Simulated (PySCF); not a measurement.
# H2O: NMR shifts at several levels of theory

How much do the NMR shifts of H2O (`O`) depend on the level of theory, and what does each level cost?

Computed with PySCF 2.14.0, with density-fitted response routines of our own, on a single molecule in the gas phase. Atoms are numbered from 0 throughout.

## Step 1: The starting structure

3 atoms, charge 0, multiplicity 1; geometry from: GFN2-xTB.

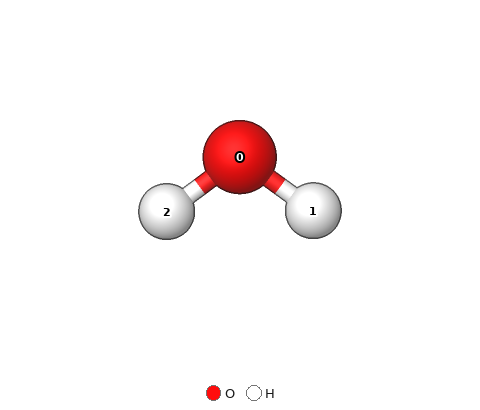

The starting geometry (oxygen red, hydrogen white), atoms numbered.

## Step 2: Shielding tensors: mPW1PW91/pcseg-1

The job: settings as JSON, then the geometry in Å.

```
{"job": {"kind": "nmr", "xc": "mPW1PW91", "basis": "pcseg-1", "pop": false}, "charge": 0, "multiplicity": 1}
O      0.004291     0.378521    -0.002555
H     -0.768585    -0.189524    -0.011120
H      0.775774    -0.191535     0.001121
```

Level: GIAO mPW1PW91/pcseg-1 NMR shielding, non-relativistic, gas phase.

Command:

```
$ OMP_NUM_THREADS=1 python probes_run.py task.json out
```

One launch serves the whole session: the jobs run in the order shown.

What it wrote:

```text
coarse grid: 2328 points
cycle   1  E = -76.3025770988  dE = -7.361e-03  |g| = 6.115e-01  |ddm| = 1.332e+00
cycle   2  E = -76.2560811366  dE =  4.650e-02  |g| = 7.987e-01  |ddm| = 8.039e-01
cycle   3  E = -76.3708263759  dE = -1.147e-01  |g| = 2.276e-02  |ddm| = 4.681e-01
cycle   4  E = -76.3709197494  dE = -9.337e-05  |g| = 2.384e-03  |ddm| = 1.212e-02
cycle   5  E = -76.3709207186  dE = -9.691e-07  |g| = 3.608e-04  |ddm| = 1.434e-03
final grid: 21952 points
cycle   6  E = -76.3861662060  dE = -7.976e-06  |g| = 1.447e-03  |ddm| = 6.878e-03
cycle   7  E = -76.3861659993  dE =  2.067e-07  |g| = 1.811e-03  |ddm| = 1.866e-03
cycle   8  E = -76.3861665743  dE = -5.750e-07  |g| = 6.001e-05  |ddm| = 1.038e-03
cycle   9  E = -76.3861665750  dE = -7.318e-10  |g| = 2.799e-06  |ddm| = 4.407e-05
converged SCF energy = -76.3861665750

GIAO shielding tensors (ppm)
atom      isotropic    diamagn.    paramagn.     s11        s22        s33       span
  0 O      338.513     384.119     -45.606    315.107    340.060    360.373     45.266
  1 H       31.194      30.954       0.240     24.083     25.591     43.909     19.826
  2 H       31.193      30.949       0.244     24.082     25.591     43.907     19.825
```

It took 0.3 s on 1 thread of Intel Xeon at 2.30GHz, shared host.

Shifts follow as δ = σ(reference) − σ, with reference shieldings (ppm) from runs at the same level and on the same kind of geometry: 1H TMS 31.91, 17O H2O 338.5. The references are single molecules in the gas phase, so shifts against H2O, NH3, PH3, H3PO4 or CFCl3 are not on the usual liquid scales and can be off by tens of ppm. This molecule is itself the reference for 17O, where its shift is zero by definition. Atoms listed in one row are averaged.

| atoms | environment | σ (ppm) | δ (ppm) |
| --- | --- | --- | --- |
| H1, H2 | hydrogen on an oxygen | 31.19 | 0.72 |
| O0 | oxygen bonded to 2 H | 338.5 | 0.0 |

## Step 3: Shielding tensors: WP04/pcseg-1

The job: settings as JSON, then the geometry in Å.

```
{"job": {"kind": "nmr", "xc": "WP04", "basis": "pcseg-1", "pop": false}, "charge": 0, "multiplicity": 1}
O      0.004291     0.378521    -0.002555
H     -0.768585    -0.189524    -0.011120
H      0.775774    -0.191535     0.001121
```

Level: GIAO WP04/pcseg-1 NMR shielding, non-relativistic, gas phase.

What it wrote:

```text
coarse grid: 2328 points
cycle   1  E = -77.7843926143  dE =  5.759e-02  |g| = 8.680e-01  |ddm| = 1.414e+00
cycle   2  E = -77.6143218202  dE =  1.701e-01  |g| = 1.282e+00  |ddm| = 1.252e+00
cycle   3  E = -77.9212167341  dE = -3.069e-01  |g| = 2.640e-02  |ddm| = 7.863e-01
cycle   4  E = -77.9213528628  dE = -1.361e-04  |g| = 4.690e-03  |ddm| = 1.594e-02
cycle   5  E = -77.9213565456  dE = -3.683e-06  |g| = 6.565e-04  |ddm| = 2.471e-03
final grid: 21952 points
cycle   6  E = -77.9418357226  dE = -1.386e-05  |g| = 6.247e-04  |ddm| = 8.834e-03
cycle   7  E = -77.9418357775  dE = -5.487e-08  |g| = 4.414e-04  |ddm| = 6.653e-04
cycle   8  E = -77.9418358020  dE = -2.453e-08  |g| = 2.370e-04  |ddm| = 3.779e-04
cycle   9  E = -77.9418358120  dE = -9.995e-09  |g| = 7.186e-06  |ddm| = 1.384e-04
cycle  10  E = -77.9418358120  dE = -9.024e-12  |g| = 1.151e-06  |ddm| = 4.810e-06
converged SCF energy = -77.9418358120

GIAO shielding tensors (ppm)
atom      isotropic    diamagn.    paramagn.     s11        s22        s33       span
  0 O      325.420     385.917     -60.496    299.455    321.899    354.906     55.451
  1 H       31.173      30.910       0.263     24.250     26.047     43.222     18.972
  2 H       31.172      30.905       0.267     24.249     26.047     43.220     18.971
```

Wall time 0.34 s (1 thread of Intel Xeon at 2.30GHz, shared host).

Key values: δ O0 0.0, H1 0.91 ppm (means over like atoms).

## Step 4: Nuclear shieldings: B97-2/pcseg-1

The job: settings as JSON, then the geometry in Å.

```
{"job": {"kind": "nmr", "xc": "B97-2", "basis": "pcseg-1", "pop": false}, "charge": 0, "multiplicity": 1}
O      0.004291     0.378521    -0.002555
H     -0.768585    -0.189524    -0.011120
H      0.775774    -0.191535     0.001121
```

Method: GIAO B97-2/pcseg-1 NMR shielding, non-relativistic, gas phase.

What it wrote:

```text
coarse grid: 2328 points
cycle   1  E = -76.2921502428  dE = -6.554e-04  |g| = 6.245e-01  |ddm| = 1.341e+00
cycle   2  E = -76.2373513856  dE =  5.480e-02  |g| = 8.331e-01  |ddm| = 8.400e-01
cycle   3  E = -76.3637164370  dE = -1.264e-01  |g| = 2.205e-02  |ddm| = 4.948e-01
cycle   4  E = -76.3638039615  dE = -8.752e-05  |g| = 2.623e-03  |ddm| = 1.157e-02
cycle   5  E = -76.3638050974  dE = -1.136e-06  |g| = 3.506e-04  |ddm| = 1.452e-03
final grid: 21952 points
cycle   6  E = -76.3805402412  dE = -9.125e-06  |g| = 1.419e-03  |ddm| = 8.092e-03
cycle   7  E = -76.3805400165  dE =  2.247e-07  |g| = 1.857e-03  |ddm| = 2.040e-03
cycle   8  E = -76.3805406233  dE = -6.068e-07  |g| = 4.045e-05  |ddm| = 1.052e-03
cycle   9  E = -76.3805406238  dE = -4.223e-10  |g| = 7.911e-06  |ddm| = 4.979e-05
converged SCF energy = -76.3805406238

GIAO shielding tensors (ppm)
atom      isotropic    diamagn.    paramagn.     s11        s22        s33       span
  0 O      336.766     384.012     -47.246    312.806    338.140    359.351     46.545
  1 H       31.280      31.037       0.243     24.201     25.749     43.890     19.689
  2 H       31.279      31.033       0.246     24.200     25.748     43.888     19.688
```

Wall time 0.28 s (1 thread of Intel Xeon at 2.30GHz, shared host).

Key values: δ O0 0.0, H1 0.70 ppm (means over like atoms).

## Step 5: NMR shieldings: BHandHLYP/pcseg-1

The job: settings as JSON, then the geometry in Å.

```
{"job": {"kind": "nmr", "xc": "BHandHLYP", "basis": "pcseg-1", "pop": false}, "charge": 0, "multiplicity": 1}
O      0.004291     0.378521    -0.002555
H     -0.768585    -0.189524    -0.011120
H      0.775774    -0.191535     0.001121
```

With the program's defaults for keys left out, this is: GIAO BHandHLYP/pcseg-1 NMR shielding, non-relativistic, gas phase.

What it wrote:

```text
coarse grid: 2328 points
cycle   1  E = -76.3014160689  dE = -5.558e-02  |g| = 5.400e-01  |ddm| = 1.311e+00
cycle   2  E = -76.3030704791  dE = -1.654e-03  |g| = 5.447e-01  |ddm| = 6.011e-01
cycle   3  E = -76.3549777640  dE = -5.191e-02  |g| = 2.149e-02  |ddm| = 3.101e-01
cycle   4  E = -76.3550647931  dE = -8.703e-05  |g| = 2.783e-03  |ddm| = 1.095e-02
cycle   5  E = -76.3550670114  dE = -2.218e-06  |g| = 3.198e-04  |ddm| = 2.539e-03
final grid: 21952 points
cycle   6  E = -76.3653319031  dE = -3.307e-06  |g| = 9.847e-04  |ddm| = 4.027e-03
cycle   7  E = -76.3653319804  dE = -7.735e-08  |g| = 9.032e-04  |ddm| = 1.114e-03
cycle   8  E = -76.3653321234  dE = -1.429e-07  |g| = 8.706e-05  |ddm| = 5.372e-04
cycle   9  E = -76.3653321257  dE = -2.324e-09  |g| = 4.706e-06  |ddm| = 9.593e-05
cycle  10  E = -76.3653321257  dE = -8.768e-12  |g| = 9.286e-07  |ddm| = 5.805e-06
converged SCF energy = -76.3653321257

GIAO shielding tensors (ppm)
atom      isotropic    diamagn.    paramagn.     s11        s22        s33       span
  0 O      339.949     384.352     -44.404    317.801    340.206    361.839     44.038
  1 H       30.964      30.842       0.123     23.758     25.199     43.936     20.178
  2 H       30.963      30.837       0.126     23.757     25.199     43.934     20.177
```

It took 0.28 s on 1 thread of Intel Xeon at 2.30GHz, shared host.

In short: δ O0 0.0, H1 1.09 ppm (means over like atoms).

## Step 6: Shielding tensors: CAM-B3LYP/pcseg-1

The job: settings as JSON, then the geometry in Å.

```
{"job": {"kind": "nmr", "xc": "CAM-B3LYP", "basis": "pcseg-1", "pop": false}, "charge": 0, "multiplicity": 1}
O      0.004291     0.378521    -0.002555
H     -0.768585    -0.189524    -0.011120
H      0.775774    -0.191535     0.001121
```

Method: GIAO CAM-B3LYP/pcseg-1 NMR shielding, non-relativistic, gas phase.

What it wrote:

```text
coarse grid: 2328 points
cycle   1  E = -76.3002173389  dE = -4.127e-02  |g| = 5.910e-01  |ddm| = 1.314e+00
cycle   2  E = -76.2881820348  dE =  1.204e-02  |g| = 6.624e-01  |ddm| = 6.896e-01
cycle   3  E = -76.3639735406  dE = -7.579e-02  |g| = 2.372e-02  |ddm| = 3.670e-01
cycle   4  E = -76.3640709947  dE = -9.745e-05  |g| = 3.132e-03  |ddm| = 1.159e-02
cycle   5  E = -76.3640732781  dE = -2.283e-06  |g| = 4.080e-04  |ddm| = 2.437e-03
final grid: 21952 points
cycle   6  E = -76.3803578839  dE = -5.989e-06  |g| = 1.178e-03  |ddm| = 5.191e-03
cycle   7  E = -76.3803579101  dE = -2.622e-08  |g| = 1.225e-03  |ddm| = 1.317e-03
cycle   8  E = -76.3803581682  dE = -2.581e-07  |g| = 8.397e-05  |ddm| = 7.063e-04
cycle   9  E = -76.3803581701  dE = -1.976e-09  |g| = 6.686e-06  |ddm| = 9.138e-05
cycle  10  E = -76.3803581702  dE = -1.424e-11  |g| = 1.301e-06  |ddm| = 8.579e-06
converged SCF energy = -76.3803581702

GIAO shielding tensors (ppm)
atom      isotropic    diamagn.    paramagn.     s11        s22        s33       span
  0 O      343.172     383.875     -40.703    320.986    345.855    362.675     41.690
  1 H       31.059      30.877       0.182     23.923     25.368     43.887     19.963
  2 H       31.058      30.872       0.186     23.923     25.367     43.885     19.962
```

Wall time 0.36 s (1 thread of Intel Xeon at 2.30GHz, shared host).

Key values: δ O0 0.0, H1 0.85 ppm (means over like atoms).

## Step 7: Nuclear shieldings: wB97X-D/pcseg-1

The job: settings as JSON, then the geometry in Å.

```
{"job": {"kind": "nmr", "xc": "wB97X-D", "basis": "pcseg-1", "pop": false}, "charge": 0, "multiplicity": 1}
O      0.004291     0.378521    -0.002555
H     -0.768585    -0.189524    -0.011120
H      0.775774    -0.191535     0.001121
```

With the program's defaults for keys left out, this is: GIAO wB97X-D/pcseg-1 NMR shielding, non-relativistic, gas phase.

What it wrote:

```text
coarse grid: 2328 points
cycle   1  E = -76.3071031049  dE = -6.089e-02  |g| = 5.835e-01  |ddm| = 1.313e+00
cycle   2  E = -76.3085165935  dE = -1.413e-03  |g| = 5.975e-01  |ddm| = 6.437e-01
cycle   3  E = -76.3698162921  dE = -6.130e-02  |g| = 2.347e-02  |ddm| = 3.273e-01
cycle   4  E = -76.3699152410  dE = -9.895e-05  |g| = 3.495e-03  |ddm| = 1.165e-02
cycle   5  E = -76.3699186791  dE = -3.438e-06  |g| = 2.981e-04  |ddm| = 3.284e-03
final grid: 21952 points
cycle   6  E = -76.3844095145  dE = -1.732e-05  |g| = 2.803e-03  |ddm| = 1.110e-02
cycle   7  E = -76.3844097572  dE = -2.427e-07  |g| = 2.735e-03  |ddm| = 3.031e-03
cycle   8  E = -76.3844110646  dE = -1.307e-06  |g| = 1.825e-04  |ddm| = 1.600e-03
cycle   9  E = -76.3844110796  dE = -1.501e-08  |g| = 2.553e-05  |ddm| = 3.595e-04
cycle  10  E = -76.3844110800  dE = -4.132e-10  |g| = 3.708e-06  |ddm| = 6.197e-05
converged SCF energy = -76.3844110800

GIAO shielding tensors (ppm)
atom      isotropic    diamagn.    paramagn.     s11        s22        s33       span
  0 O      338.590     384.464     -45.874    314.834    339.223    361.711     46.877
  1 H       31.180      30.968       0.212     24.074     25.566     43.901     19.827
  2 H       31.179      30.963       0.216     24.073     25.565     43.899     19.826
```

Run time: 0.34 s. Hardware: 1 thread of Intel Xeon at 2.30GHz, shared host.

This run: δ O0 0.0, H1 0.80 ppm (means over like atoms).

[end of part 1 of 2]
